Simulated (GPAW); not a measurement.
# 2H-WTe2 monolayer: work function by functional and basis, part 2 of 3

How far do functional and basis move the work function of 2H-WTe2 monolayer? Where a layer proves gapped, the work function hangs on where the smearing puts the Fermi level, and the band edges take its place.

GPAW 26.7.0; GPAW, PAW setups; layer in a repeated cell with vacuum, relaxation of atoms and in-plane cell (the session's first sound run).

So far, upper work function (eV): step 3 (the slab's potential, PBE, GPAW) 4.16; step 4 (LDA) 4.45.

## (5) Self-consistent run: xc = "RPBE"

Level of this step: GPAW, PAW setups; slab in vacuum (GPAW).

The same geometry under RPBE, to see how far the functional moves the levels against the vacuum.

Contents of run.py:

```python
import json
import numpy as np
from ase import Atoms
from gpaw import GPAW, PW

slab = Atoms(
    ['Te', 'W', 'Te'],
    positions=[
        [-0.00000, 2.04935, 7.00000],
        [0.00000, -0.00000, 8.81240],
        [-0.00000, 2.04935, 10.62479]],
    cell=[[3.54959, -0.0, 0.0], [-1.7748, 3.07404, 0.0], [0.0, 0.0, 17.6248]],
    pbc=[True, True, False])

slab.calc = GPAW(mode=PW(400), xc='RPBE', kpts={'size': (9, 9, 1), 'gamma': True},
                 occupations={'name': 'fermi-dirac', 'width': 0.05}, nbands='160%',
                 convergence={'density': 1e-05}, maxiter=200,
                 poissonsolver={'dipolelayer': 'xy'},
                 symmetry={'tolerance': 1e-3}, txt='slab.txt')
result = {}
energy = slab.get_potential_energy()
fermi = slab.calc.get_fermi_level()
v = slab.calc.get_electrostatic_potential().mean((0, 1)) - fermi
n = slab.calc.get_pseudo_density().mean((0, 1))
L = slab.cell[2, 2]
z = np.arange(len(v)) * L / len(v)
low, high = slab.positions[:, 2].min(), slab.positions[:, 2].max()
below, above = np.interp([low - 4.8, high + 4.8], z, v)
slopes = [np.interp(x, z, np.gradient(v, z)) for x in (low - 4.8, high + 4.8)]
eps = np.array([[slab.calc.get_eigenvalues(k, s) for k in range(len(slab.calc.get_ibz_k_points()))]
                for s in range(slab.calc.get_number_of_spins())]) - fermi
top, bottom = eps[eps < 0].max(), eps[eps > 0].min()
dipole = slab.get_dipole_moment()[2]
print(f'energy {energy:.4f} eV, Fermi level {fermi:.4f} eV, dipole {dipole:.5f} e A')
print(f'potential 4.8 A off the faces, from the Fermi level: lower {below:.4f} eV, upper {above:.4f} eV')
print(f'slope of the potential there: lower {slopes[0]:.5f}, upper {slopes[1]:.5f} eV/A')
print(f'nearest levels on the mesh: {top:.4f} and {bottom:.4f} eV')
print('magnetic moment', round(slab.get_magnetic_moment(), 3))
result.update(energy=energy, fermi=fermi, dipole=dipole, below=below, above=above, slopes=slopes, edges=[top, bottom],
              z=z.tolist(), v=v.tolist(), n=n.tolist(), positions=slab.positions.tolist(),
              forces=slab.get_forces(apply_constraint=False).tolist(), moments=slab.get_magnetic_moments().tolist())
json.dump(result, open('result.json', 'w'))
```

On the command line:

```console
$ OMP_NUM_THREADS=1 OPENBLAS_NUM_THREADS=1 python run.py
```

The log of the run:

```text
energy -17.0062 eV, Fermi level 1.0598 eV, dipole -0.00058 e A
potential 4.8 A off the faces, from the Fermi level: lower 4.0446 eV, upper 4.0460 eV
slope of the potential there: lower -0.00028, upper 0.00028 eV/A
nearest levels on the mesh: -0.5400 and 0.5394 eV
magnetic moment 0.0
```

Elapsed: 20 s, on 1 thread of Arm Neoverse V2, shared host; peak memory 0.2 GiB.

Numbers from this step:

* dipole along the normal: -5.76e-4 e·Å
* levels nearest the Fermi level on the mesh: -0.5400, 0.5394 eV from the Fermi level
* upper work function: 4.046 eV
* lower work function: 4.045 eV
* upper ionisation energy: 4.586 eV

The electrostatic potential energy of an electron (without an applied field's), less the Fermi level, planar mean by z:

```
z (Å)  electrostatic potential energy of an electron (without an applied field's), less the Fermi level, planar mean (eV)
    0                                                                                                                4.05
    1                                                                                                                4.04
    2                                                                                                                4.04
    3                                                                                                                4.04
    4                                                                                                                4.03
    5                                                                                                                3.79
    6                                                                                                              0.0931
    7                                                                                                               -21.0
    8                                                                                                               -5.53
    9                                                                                                               -17.0
   10                                                                                                               -7.96
   11                                                                                                               -13.5
   12                                                                                                                2.63
   13                                                                                                                3.95
   14                                                                                                                4.04
   15                                                                                                                4.05
   16                                                                                                                4.05
   17                                                                                                                4.05
```

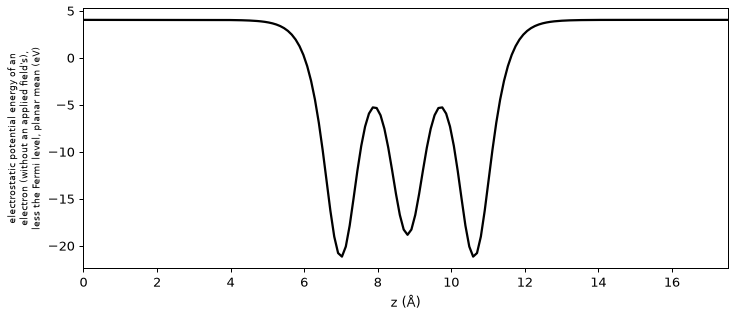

Electrostatic potential energy of an electron (without an applied field's), less the Fermi level, planar mean against z.

The highest filled level lies 0.540 eV under the Fermi level, so the ionisation energy from the upper face is 4.046 + 0.540 = 4.586 eV, against 4.699 eV in the base run.

## (6) Self-consistent run: xc = "vdW-DF2"

The same geometry under vdW-DF2, to see how far the functional moves the levels against the vacuum (the van der Waals functionals take revPBE setups).

run.py: that of step 5 with these lines changed.

```diff
@@ -14,3 +14,3 @@
 
-slab.calc = GPAW(mode=PW(400), xc='RPBE', kpts={'size': (9, 9, 1), 'gamma': True},
+slab.calc = GPAW(mode=PW(400), xc='vdW-DF2', kpts={'size': (9, 9, 1), 'gamma': True},
                  occupations={'name': 'fermi-dirac', 'width': 0.05}, nbands='160%',
```

The log of the run:

```text
energy -372.4192 eV, Fermi level 0.7866 eV, dipole -0.00058 e A
potential 4.8 A off the faces, from the Fermi level: lower 4.5017 eV, upper 4.5031 eV
slope of the potential there: lower -0.00102, upper 0.00102 eV/A
nearest levels on the mesh: -0.5453 and 0.5445 eV
magnetic moment 0.0
```

The job ended after 27 s (1 thread; peak memory 0.35 GiB).

This step gave:

```yaml
dipole_along_the_normal: -5.77e-4 e·Å
levels_nearest_the_fermi_level_on_the_mesh: -0.5453, 0.5445 eV from the Fermi level
upper_work_function: 4.503 eV
lower_work_function: 4.502 eV
upper_ionisation_energy: 5.048 eV
```

Electrostatic potential energy of an electron (without an applied field's), less the Fermi level, planar mean against z:

```
z (Å)  electrostatic potential energy of an electron (without an applied field's), less the Fermi level, planar mean (eV)
    0                                                                                                                4.50
    1                                                                                                                4.50
    2                                                                                                                4.50
    3                                                                                                                4.50
    4                                                                                                                4.48
    5                                                                                                                4.19
    6                                                                                                               0.265
    7                                                                                                               -21.1
    8                                                                                                               -5.67
    9                                                                                                               -17.2
   10                                                                                                               -8.07
   11                                                                                                               -13.5
   12                                                                                                                2.90
   13                                                                                                                4.39
   14                                                                                                                4.49
   15                                                                                                                4.50
   16                                                                                                                4.50
   17                                                                                                                4.50
```

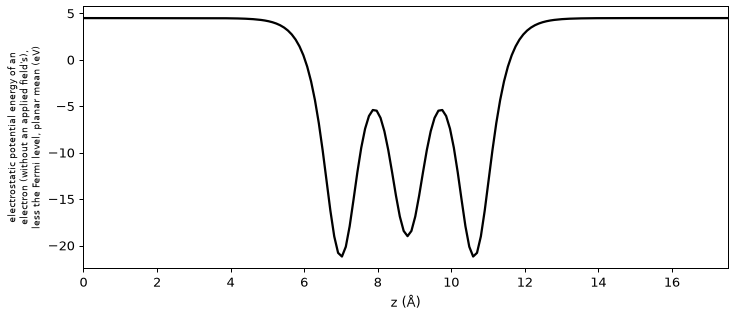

Electrostatic potential energy of an electron (without an applied field's), less the Fermi level, planar mean, plotted against z.

The highest filled level lies 0.545 eV under the Fermi level, so the ionisation energy from the upper face is 4.503 + 0.545 = 5.048 eV, against 4.699 eV in the base run.

## (7) OptPBE vdW: xc = "optPBE-vdW"

The same geometry under optPBE-vdW, to see how far the functional moves the levels against the vacuum (the van der Waals functionals take revPBE setups).

run.py: that of step 6 with these lines changed.

```diff
@@ -14,3 +14,3 @@
 
-slab.calc = GPAW(mode=PW(400), xc='vdW-DF2', kpts={'size': (9, 9, 1), 'gamma': True},
+slab.calc = GPAW(mode=PW(400), xc='optPBE-vdW', kpts={'size': (9, 9, 1), 'gamma': True},
                  occupations={'name': 'fermi-dirac', 'width': 0.05}, nbands='160%',
```

The log of the run:

```text
energy -64.9955 eV, Fermi level 0.8031 eV, dipole -0.00058 e A
potential 4.8 A off the faces, from the Fermi level: lower 4.3835 eV, upper 4.3849 eV
slope of the potential there: lower -0.00040, upper 0.00040 eV/A
nearest levels on the mesh: -0.5411 and 0.5403 eV
magnetic moment 0.0
```

Run time: 26 s. Hardware: 1 thread; peak memory 0.35 GiB.

This step gave:

* levels nearest the Fermi level on the mesh: -0.5411, 0.5403 eV from the Fermi level
* upper work function: 4.385 eV
* lower work function: 4.384 eV
* upper ionisation energy: 4.926 eV

Table of electrostatic potential energy of an electron (without an applied field's), less the Fermi level, planar mean by z:

```
z (Å)  electrostatic potential energy of an electron (without an applied field's), less the Fermi level, planar mean (eV)
    0                                                                                                                4.38
    1                                                                                                                4.38
    2                                                                                                                4.38
    3                                                                                                                4.38
    4                                                                                                                4.36
    5                                                                                                                4.09
    6                                                                                                               0.287
    7                                                                                                               -20.9
    8                                                                                                               -5.44
    9                                                                                                               -16.9
   10                                                                                                               -7.87
   11                                                                                                               -13.4
   12                                                                                                                2.87
   13                                                                                                                4.28
   14                                                                                                                4.38
   15                                                                                                                4.38
   16                                                                                                                4.39
   17                                                                                                                4.39
```

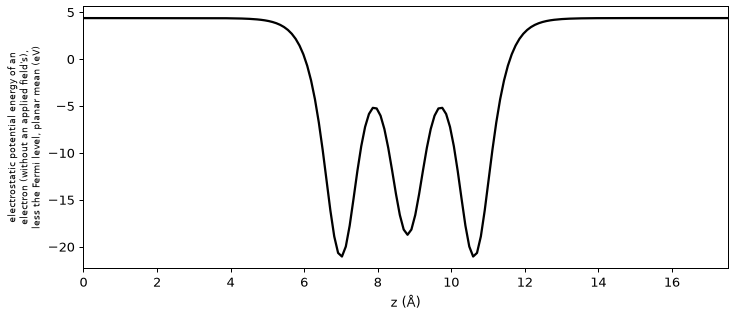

Electrostatic potential energy of an electron (without an applied field's), less the Fermi level, planar mean against z.

The highest filled level lies 0.541 eV under the Fermi level, so the ionisation energy from the upper face is 4.385 + 0.541 = 4.926 eV, against 4.699 eV in the base run.

## (8) Self-consistent run: xc = "revPBE"

The same geometry under revPBE, to see how far the functional moves the levels against the vacuum.

run.py: that of step 7 with these lines changed.

```diff
@@ -14,3 +14,3 @@
 
-slab.calc = GPAW(mode=PW(400), xc='optPBE-vdW', kpts={'size': (9, 9, 1), 'gamma': True},
+slab.calc = GPAW(mode=PW(400), xc='revPBE', kpts={'size': (9, 9, 1), 'gamma': True},
                  occupations={'name': 'fermi-dirac', 'width': 0.05}, nbands='160%',
```

The log of the run:

```text
energy -17.1901 eV, Fermi level 1.0447 eV, dipole -0.00058 e A
potential 4.8 A off the faces, from the Fermi level: lower 4.0499 eV, upper 4.0513 eV
slope of the potential there: lower -0.00026, upper 0.00026 eV/A
nearest levels on the mesh: -0.5398 and 0.5392 eV
magnetic moment 0.0
```

It took 19 s on 1 thread; peak memory 0.2 GiB.

Numbers from this step:

| Property | Result |
| --- | --- |
| levels nearest the Fermi level on the mesh | -0.5398, 0.5392 eV from the Fermi level |
| upper work function | 4.051 eV |
| lower work function | 4.050 eV |
| upper ionisation energy | 4.591 eV |

The highest filled level lies 0.540 eV under the Fermi level, so the ionisation energy from the upper face is 4.051 + 0.540 = 4.591 eV, against 4.699 eV in the base run.

## (9) Real-space grid: mode = "fd"

A real-space grid is a second complete basis, so it checks the plane-wave result.

run.py: that of step 8 with these lines changed.

```diff
@@ -3,3 +3,3 @@
 from ase import Atoms
-from gpaw import GPAW, PW
+from gpaw import GPAW
 
@@ -14,3 +14,3 @@
 
-slab.calc = GPAW(mode=PW(400), xc='revPBE', kpts={'size': (9, 9, 1), 'gamma': True},
+slab.calc = GPAW(mode='fd', h=0.18, xc='PBE', kpts={'size': (9, 9, 1), 'gamma': True},
                  occupations={'name': 'fermi-dirac', 'width': 0.05}, nbands='160%',
```

The log of the run:

```text
energy -18.2296 eV, Fermi level -4.1628 eV, dipole -0.00010 e A
potential 4.8 A off the faces, from the Fermi level: lower 4.1620 eV, upper 4.1634 eV
slope of the potential there: lower -0.00033, upper 0.00033 eV/A
nearest levels on the mesh: -0.5394 and 0.5387 eV
magnetic moment 0.0
```

Elapsed: 40 s, on 1 thread; peak memory 0.37 GiB.

Numbers from this step:

```yaml
dipole_along_the_normal: -9.69e-5 e·Å
levels_nearest_the_fermi_level_on_the_mesh: -0.5394, 0.5387 eV from the Fermi level
upper_work_function: 4.163 eV
lower_work_function: 4.162 eV
upper_ionisation_energy: 4.703 eV
```

Electrostatic potential energy of an electron (without an applied field's), less the Fermi level, planar mean against z:

```
z (Å)  electrostatic potential energy of an electron (without an applied field's), less the Fermi level, planar mean (eV)
    0                                                                                                                4.16
    1                                                                                                                4.16
    2                                                                                                                4.16
    3                                                                                                                4.16
    4                                                                                                                4.15
    5                                                                                                                3.91
    6                                                                                                               0.206
    7                                                                                                               -21.0
    8                                                                                                               -5.39
    9                                                                                                               -17.0
   10                                                                                                               -7.80
   11                                                                                                               -13.4
   12                                                                                                                2.75
   13                                                                                                                4.08
   14                                                                                                                4.16
   15                                                                                                                4.16
   16                                                                                                                4.16
   17                                                                                                                4.16
```

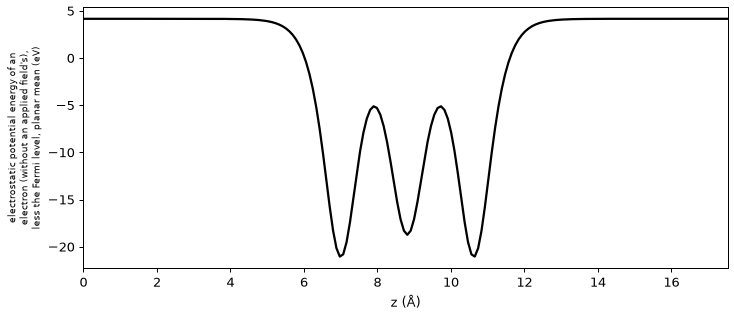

Electrostatic potential energy of an electron (without an applied field's), less the Fermi level, planar mean against z.

The highest filled level lies 0.539 eV under the Fermi level, so the ionisation energy from the upper face is 4.163 + 0.539 = 4.703 eV, against 4.699 eV in the base run.

[end of part 2 of 3]

[Logs are printed without paths, hosts, clocks, repeated set-up lines and the standing remarks that a program may print on its own settings, such as how far it seeks lower states.]

[Hosts, paths, dates, database ids (printed as entryN), source tags and the programs' standing remarks are cut or masked in the printed files.]
